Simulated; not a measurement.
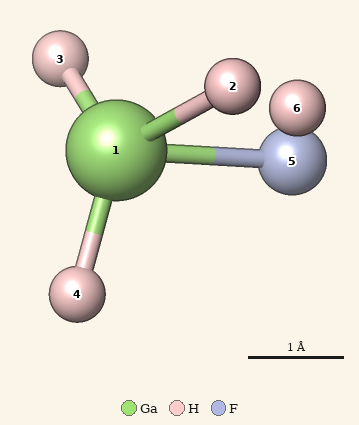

Fig. 1: The input geometry (ball-and-stick view, seen at a tilt; atoms are numbered from 1 in the order of the input). Sticks mark near contacts. Bond lengths as drawn: F–Ga 2.00 Å and Ga–H 1.57 to 1.92 Å.

# Geometry relaxation, with input and output: GaH$_{4}$F

System: GaH$_{4}$F.
Method: RKS PBE/def2-SVP.

The input holds or restrains some coordinates. It belongs to a series of runs on one base structure; here: pulled along the bonds that form and break, towards end B. Figures and captions count atoms from 1; the log counts them from 0 in places.

Log:
```
The last accepted step is kept in [file] (removed where the run ends without a failure and the disk answers)
Engine: dft, aarch64-unknown-linux-gnu
Functional definition: PBE
  parameter kappa = 0.804
  parameter beta = 0.06672455060314922
  exchange = pbe_x(kappa = kappa, mu = beta*pi^2/3)
  correlation = pbe_c(beta = beta)
735 factors; their error is unknown
mean field evaluation 1: about -55135.4900 eV, gradient 4.6e1 eV
mean field evaluation 2: about -55039.7426 eV, gradient 1.9e2 eV
mean field evaluation 4: about -55138.7635 eV, gradient 8.3e0 eV
mean field evaluation 8: about -55138.8467 eV, gradient 1.6e-1 eV
mean field evaluation 16: about -55138.8135 eV, gradient 4.4e-5 eV
mean field -55138.81352970 eV, -2026.3140227862 hartree, gradient 4.4e-5 eV, S^2 0.000000; 0 other end points of the search recorded, 0 dependent functions left out
the calculation of the forces begins
reference -55138.81356603 eV, -2026.3140241215 hartree; 22, 22 occupied and 44, 44 virtual orbitals, 735 factors
relax step   1: F+E_penalty+E_count = -55138.81352970 eV  Δ(F+E_penalty+E_count) = +0.000e0 eV  max|allowed force component| = 2.159e0 eV/Å  E_restraint = 21.11453953 eV  max|allowed force component, restraints' pulls added| = 2.434e1 eV/Å  Δτ_max = 0.0000 Å  (24 SCF iters, accepted)
  distance Ga 0 - F 4 = 2.0000 Å
  distance H 5 - H 1 = 1.0275 Å
  distance Ga 0 - H 1 = 1.9200 Å
  distance H 5 - F 4 = 1.4417 Å
these checks for a lower state are left out or cut short: starts, cluster_reference, orbital_swaps, neighbouring_geometries, increment
735 factors; their error is unknown
mean field -55139.27211089 eV, -2026.3308753344 hartree, gradient 2.0e-5 eV, S^2 0.000000; 0 other end points of the search recorded, 0 dependent functions left out
the calculation of the forces begins
reference -55139.27214802 eV, -2026.3308766987 hartree; 22, 22 occupied and 44, 44 virtual orbitals, 735 factors
relax step   2: F+E_penalty+E_count = -55139.27211089 eV  Δ(F+E_penalty+E_count) = -4.586e-1 eV  max|allowed force component| = 3.006e0 eV/Å  E_restraint = 7.71105123 eV  max|allowed force component, restraints' pulls added| = 1.381e1 eV/Å  Δτ_max = 0.1995 Å  (31 SCF iters, accepted)
  distance Ga 0 - F 4 = 1.9245 Å
  distance H 5 - H 1 = 0.8382 Å
  distance Ga 0 - H 1 = 2.2658 Å
  distance H 5 - F 4 = 1.6984 Å
these checks for a lower state are left out or cut short: starts, cluster_reference, orbital_swaps, neighbouring_geometries, increment
735 factors; their error is unknown
mean field evaluation 32: about -55139.7138 eV, gradient 2.6e-5 eV
mean field -55139.71379907 eV, -2026.3471070756 hartree, gradient 2.6e-5 eV, S^2 0.000000; 0 other end points of the search recorded, 0 dependent functions left out
the calculation of the forces begins
reference -55139.71383591 eV, -2026.3471084294 hartree; 22, 22 occupied and 44, 44 virtual orbitals, 735 factors
relax step   3: F+E_penalty+E_count = -55139.71379907 eV  Δ(F+E_penalty+E_count) = -4.417e-1 eV  max|allowed force component| = 2.395e0 eV/Å  E_restraint = 1.12396855 eV  max|allowed force component, restraints' pulls added| = 6.892e0 eV/Å  Δτ_max = 0.1948 Å  (30 SCF iters, accepted)
  distance Ga 0 - F 4 = 1.8027 Å
  distance H 5 - H 1 = 0.7149 Å
  distance Ga 0 - H 1 = 2.5548 Å
  distance H 5 - F 4 = 1.9974 Å
these checks for a lower state are left out or cut short: starts, cluster_reference, orbital_swaps, neighbouring_geometries, increment
735 factors; their error is unknown
mean field -55139.89354985 eV, -2026.3537127947 hartree, gradient 1.9e-5 eV, S^2 0.000000; 0 other end points of the search recorded, 0 dependent functions left out
the calculation of the forces begins
reference -55139.89358696 eV, -2026.3537141584 hartree; 22, 22 occupied and 44, 44 virtual orbitals, 735 factors
relax step   4: F+E_penalty+E_count = -55139.89354985 eV  Δ(F+E_penalty+E_count) = -1.798e-1 eV  max|allowed force component| = 2.481e0 eV/Å  E_restraint = 0.05296632 eV  max|allowed force component, restraints' pulls added| = 1.142e0 eV/Å  Δτ_max = 0.1924 Å  (31 SCF iters, accepted)
  distance Ga 0 - F 4 = 1.7331 Å
  distance H 5 - H 1 = 0.7085 Å
  distance Ga 0 - H 1 = 2.7612 Å
  distance H 5 - F 4 = 2.1219 Å
these checks for a lower state are left out or cut short: starts, cluster_reference, orbital_swaps, neighbouring_geometries, increment
735 factors; their error is unknown
mean field -55139.98879845 eV, -2026.3572131162 hartree, gradient 1.1e-5 eV, S^2 0.000000; 0 other end points of the search recorded, 0 dependent functions left out
the calculation of the forces begins
reference -55139.98883515 eV, -2026.3572144648 hartree; 22, 22 occupied and 44, 44 virtual orbitals, 735 factors
relax step   5: F+E_penalty+E_count = -55139.98879845 eV  Δ(F+E_penalty+E_count) = -9.525e-2 eV  max|allowed force component| = 1.927e0 eV/Å  E_restraint = 0.06896632 eV  max|allowed force component, restraints' pulls added| = 7.317e-1 eV/Å  Δτ_max = 0.1266 Å  (26 SCF iters, accepted)
  distance Ga 0 - F 4 = 1.7334 Å
  distance H 5 - H 1 = 0.7183 Å
  distance Ga 0 - H 1 = 2.7652 Å
  distance H 5 - F 4 = 2.1276 Å
these checks for a lower state are left out or cut short: starts, cluster_reference, orbital_swaps, neighbouring_geometries, increment
735 factors; their error is unknown
mean field -55140.05709777 eV, -2026.3597230701 hartree, gradient 1.1e-5 eV, S^2 0.000000; 0 other end points of the search recorded, 0 dependent functions left out
the calculation of the forces begins
reference -55140.05713487 eV, -2026.3597244332 hartree; 22, 22 occupied and 44, 44 virtual orbitals, 735 factors
relax step   6: F+E_penalty+E_count = -55140.05709777 eV  Δ(F+E_penalty+E_count) = -6.830e-2 eV  max|allowed force component| = 1.137e0 eV/Å  E_restraint = 0.13062042 eV  max|allowed force component, restraints' pulls added| = 1.384e0 eV/Å  Δτ_max = 0.1220 Å  (27 SCF iters, accepted)
  distance Ga 0 - F 4 = 1.7436 Å
  distance H 5 - H 1 = 0.7423 Å
  distance Ga 0 - H 1 = 2.7653 Å
  distance H 5 - F 4 = 2.1245 Å
these checks for a lower state are left out or cut short: starts, cluster_reference, orbital_swaps, neighbouring_geometries, increment
735 factors; their error is unknown
mean field -55140.03732902 eV, -2026.3589965817 hartree, gradient 8.1e-6 eV, S^2 0.000000; 0 other end points of the search recorded, 0 dependent functions left out
the calculation of the forces begins
reference -55140.03736602 eV, -2026.3589979415 hartree; 22, 22 occupied and 44, 44 virtual orbitals, 735 factors
relax step   7: F+E_penalty+E_count = -55140.03732902 eV  Δ(F+E_penalty+E_count) = +1.977e-2 eV  max|allowed force component| = 1.755e0 eV/Å  E_restraint = 0.08667896 eV  max|allowed force component, restraints' pulls added| = 5.158e-2 eV/Å  Δτ_max = 0.0943 Å  (27 SCF iters, accepted)
  distance Ga 0 - F 4 = 1.7405 Å
  distance H 5 - H 1 = 0.7238 Å
  distance Ga 0 - H 1 = 2.7699 Å
  distance H 5 - F 4 = 2.1283 Å
735 factors; their error is unknown
mean field evaluation 64: about -55140.0373 eV, gradient 8.3e-6 eV
```

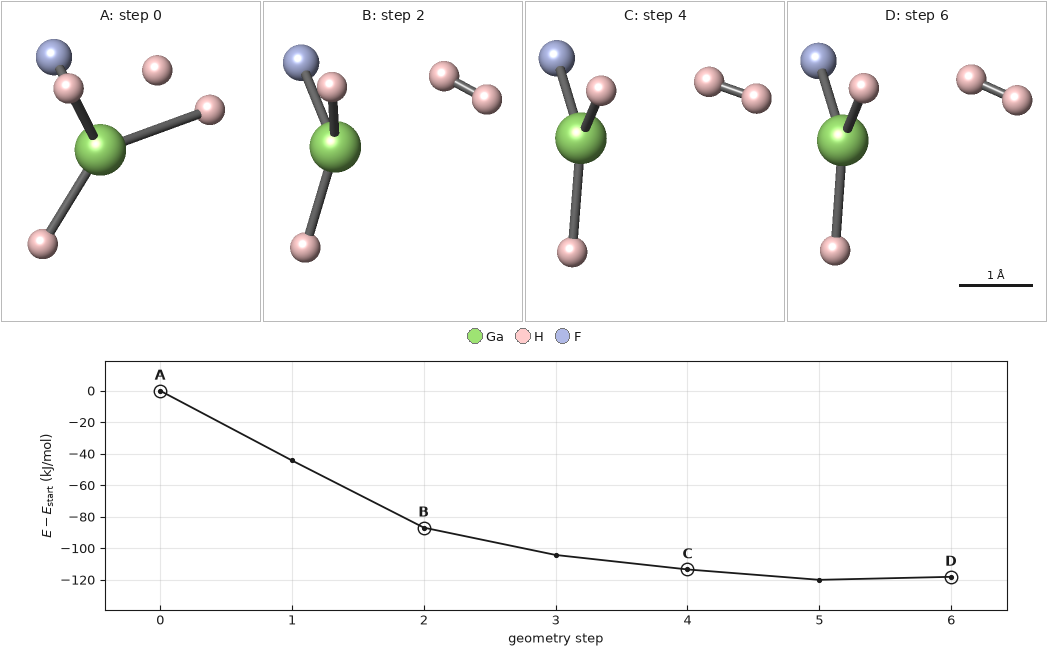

Fig. 2: Frames of the restrained relaxation (ball-and-stick view, seen at a tilt) above the curves, on which the letters mark them (the first geometry is step 0 here and step 1 in the log).

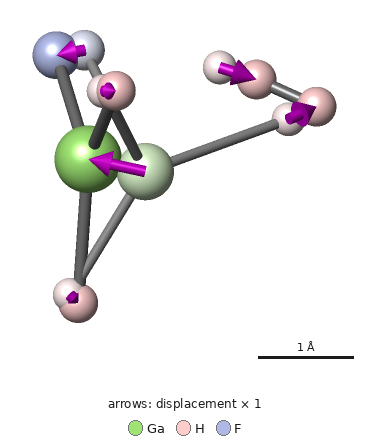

Fig. 3: Start (faint) and end (solid) with the displacements as pink arrows, at true length (ball-and-stick view, seen at a tilt). The two geometries are laid on each other by the best rigid fit. After 6 geometry steps the energy has fallen by 118.1 kJ/mol. Largest force component: 2.2 eV/Å at the start, 1.8 eV/Å at the end. The atom that moves furthest after the best rigid fit is Ga1 (0.62 Å). By element the largest moves are Ga 0.62 Å, H 0.41 Å, F 0.31 Å. Among the contacts that change: Ga1–H2 1.920 → 2.770 Å, H2–H6 1.028 → 0.724 Å, Ga1–F5 2.000 → 1.741 Å. New bonds form: H2–H6 (1.03 → 0.72 Å). Among the angles that change: H3–Ga1–F5 97.0° → 113.7°, H4–Ga1–F5 101.2° → 113.8°, H3–Ga1–H4 120.0° → 132.5°. (Atoms are counted from 1 in the order of the input.)

```
mean field -55140.03732902 eV, -2026.3589965817 hartree, gradient 8.3e-6 eV, S^2 0.000000; 1 other end points of the search recorded, 0 dependent functions left out
the calculation of the forces begins
reference -55140.03736602 eV, -2026.3589979415 hartree; 22, 22 occupied and 44, 44 virtual orbitals, 735 factors
Total energy: -55140.03736602 eV, -2026.3589979415 hartree
Atom 0 at     0.019239    -0.433572    -0.429663 Å, force    -0.019204     1.042559    -0.504657 eV/Å
Atom 1 at     0.012662    -0.033612     2.311180 Å, force    -0.043135     1.755365     0.814189 eV/Å
Atom 2 at     1.445750     0.145901    -0.738268 Å, force     0.004698     0.018760    -0.003010 eV/Å
Atom 3 at    -1.428048     0.098866    -0.725602 Å, force    -0.006068     0.017963    -0.003446 eV/Å
Atom 4 at     0.048931    -1.999856     0.328785 Å, force     0.022955    -1.219408     0.349873 eV/Å
Atom 5 at     0.029866    -0.689627     2.005868 Å, force     0.040755    -1.615238    -0.652950 eV/Å
Dipole moment:    -0.006219     0.329936    -0.116853 e Å
```

Trajectory as extended XYZ (Å, eV, eV/Å), 7 frames, from step=1 to step=7:
```
6
Properties=species:S:1:pos:R:3:forces:R:3 step=1 energy=-55138.81353
Ga    0.0000    0.0000    0.0000    0.1261  -2.1593  -0.2998
H     0.0000    0.0000    1.9200    0.0402  -0.8593  -0.1770
H     1.3596    0.0000   -0.7850    0.3309   0.6932   0.3925
H    -1.3596    0.0000   -0.7850   -0.3450   0.5854   0.4457
F     0.0836   -1.8961    0.6306   -0.1112   0.7250   0.8693
H     0.0448   -1.0158    1.7717   -0.0411   1.0150  -1.2307
6
Properties=species:S:1:pos:R:3:forces:R:3 step=2 energy=-55139.27211
Ga    0.0037   -0.0957   -0.1574    0.0837  -3.0063   0.1715
H     0.0029   -0.0660    2.1082    0.0197  -0.4430   0.0062
H     1.3763    0.0080   -0.7899    0.9715   0.8077   0.0670
H    -1.3754    0.0064   -0.7886   -0.9038   0.6859   0.1696
F     0.0825   -1.8972    0.5151   -0.1268   0.9234  -0.4049
H     0.0383   -0.8673    1.8649   -0.0442   1.0323  -0.0095
6
Properties=species:S:1:pos:R:3:forces:R:3 step=3 energy=-55139.71380
Ga    0.0072   -0.2268   -0.3014   -0.0141  -1.5523  -0.2116
H     0.0038   -0.0838    2.2493   -0.1066   2.3951   0.9948
H     1.4065    0.0291   -0.7914    0.9900   0.7486  -0.0604
H    -1.4029    0.0244   -0.7870   -0.8714   0.6052   0.0499
F     0.0802   -1.8976    0.3718   -0.0910  -0.1247  -0.0215
H     0.0337   -0.7572    2.0110    0.0931  -2.0718  -0.7513
6
Properties=species:S:1:pos:R:3:forces:R:3 step=4 energy=-55139.89355
Ga    0.0052   -0.3796   -0.4183    0.2017   1.3551  -1.1312
H     0.0034   -0.0622    2.3245   -0.1089   2.4807   0.9754
H     1.5358    0.1097   -0.7988   -0.9330  -0.0606   0.2367
H    -1.5169    0.0849   -0.7815    0.7488  -0.0580   0.2218
F     0.0676   -1.9362    0.3410   -0.0106  -1.4303   0.4943
H     0.0332   -0.7285    2.0853    0.1019  -2.2868  -0.7970
6
Properties=species:S:1:pos:R:3:forces:R:3 step=5 energy=-55139.98880
Ga    0.0167   -0.4700   -0.3949   -0.0138   1.6589  -0.9535
H     0.0307   -0.0489    2.3380    0.0443   1.9265   1.0099
H     1.4354    0.1804   -0.7681   -0.2927  -0.2349   0.1772
H    -1.4233    0.1367   -0.7621    0.3016  -0.2510   0.1884
F     0.0586   -2.0341    0.3512    0.0052  -1.2949   0.4148
H     0.0103   -0.6760    1.9882   -0.0446  -1.8046  -0.8367
6
Properties=species:S:1:pos:R:3:forces:R:3 step=6 energy=-55140.05710
Ga    0.0168   -0.4355   -0.4505    0.0063   1.0157  -0.4324
H    -0.0087   -0.0292    2.2847   -0.0774   1.0964   0.4139
H     1.4428    0.1570   -0.7640   -0.0429  -0.0407   0.0017
H    -1.4254    0.1162   -0.7549    0.0200  -0.0344  -0.0008
F     0.0447   -1.9808    0.3564    0.0251  -1.1369   0.2713
H     0.0582   -0.7397    2.0806    0.0688  -0.9000  -0.2537
6
Properties=species:S:1:pos:R:3:forces:R:3 step=7 energy=-55140.03733
Ga    0.0192   -0.4336   -0.4297   -0.0192   1.0426  -0.5047
H     0.0127   -0.0336    2.3112   -0.0431   1.7554   0.8142
H     1.4458    0.1459   -0.7383    0.0047   0.0188  -0.0030
H    -1.4280    0.0989   -0.7256   -0.0061   0.0180  -0.0034
F     0.0489   -1.9999    0.3288    0.0230  -1.2194   0.3499
H     0.0299   -0.6896    2.0059    0.0408  -1.6152  -0.6530
```

The run was set up as follows.

The input:
```yaml
crystal:
  periodic: [false, false, false]
  atoms:
    - { symbol: Ga, position_ang: [0.0, 0.0, 0.0] }
    - { symbol: H, position_ang: [0.0, 0.0, 1.92] }
    - { symbol: H, position_ang: [1.3596, 0.0, -0.785] }
    - { symbol: H, position_ang: [-1.3596, 0.0, -0.785] }
    - { symbol: F, position_ang: [0.0836, -1.8961, 0.6306] }
    - { symbol: H, position_ang: [0.0448, -1.0158, 1.7717] }
basis:
  gaussian: { orbitals: def2-SVP }
hamiltonian:
  xc: pbe
relax:
  f_tol: 0.15
  max_steps: 25
  restrain:
    - { distance: [0, 4], at: 1.7, k: 30.0 }
    - { distance: [5, 1], at: 0.66, k: 30.0 }
    - { distance: [0, 1], at: 2.77, k: 30.0 }
    - { distance: [5, 4], at: 2.12, k: 30.0 }
```

Launched with:
```bash
dft run input.yaml --threads 1 --pin off --max-ram 2048MiB --backend cpu --events-out ev --progress --plain --runs-dir out
```

Results in brief:

```tsv
quantity	value
outcome	converged under the restraints of the input
total energy	−55140.0374 eV
mean-field energy	−55140.0374 eV
largest force (length of the vector) at the end, held atoms and coordinates included	1.935 eV/Å
hardware	1 thread of Arm Neoverse V1, 24 GiB of memory available, shared host
wall time	11 s
peak memory	0.11 GiB
```
